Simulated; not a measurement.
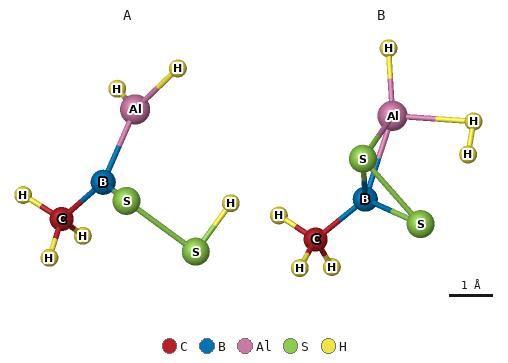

Two geometries of CH6AlBS2 (coarse preliminary run), drawn at one scale. One is the start of a relaxation, the other its converged end. The picture is a ball-and-stick view, seen at a tilt.

All numbers below come from an electronic-structure code, RKS PBE-D4/def2-SVP. Settings: force threshold 0.03 eV/Å; at most 200 steps.

> Which geometry has the lower energy?

Structure B is the relaxed one. The start comes from a force field. An H atom moves most after the best rigid fit: 1.82 Å. By element the largest moves are H 1.82 Å, S 1.10 Å, B 0.58 Å, C 0.48 Å, Al 0.30 Å. Some distances before and after: H–H 3.571 → 0.839 Å, Al–H 3.701 → 2.144 Å, Al–S 4.092 → 3.014 Å, B–S 2.915 → 1.909 Å. New bonds form, among them: B–S (2.92 → 1.91 Å), H–H (3.57 → 0.84 Å). Bonds break, among them: H–S (1.40 → 2.09 Å). Among the angles between lasting bonds that change: Al–B–S 117.7° → 71.0°, B–S–S 93.3° → 53.6°, B–Al–H 121.9° → 158.5°. After 29 accepted moves (30 points after the start) the energy has fallen by 1.228 eV. The largest force component goes from 1.5 to 0.029 eV/Å. The line search rejected the trial step at point 21 of the run, counted from 0. Cost: 39 s on 4 threads of Arm Neoverse V2, with other jobs on the host.
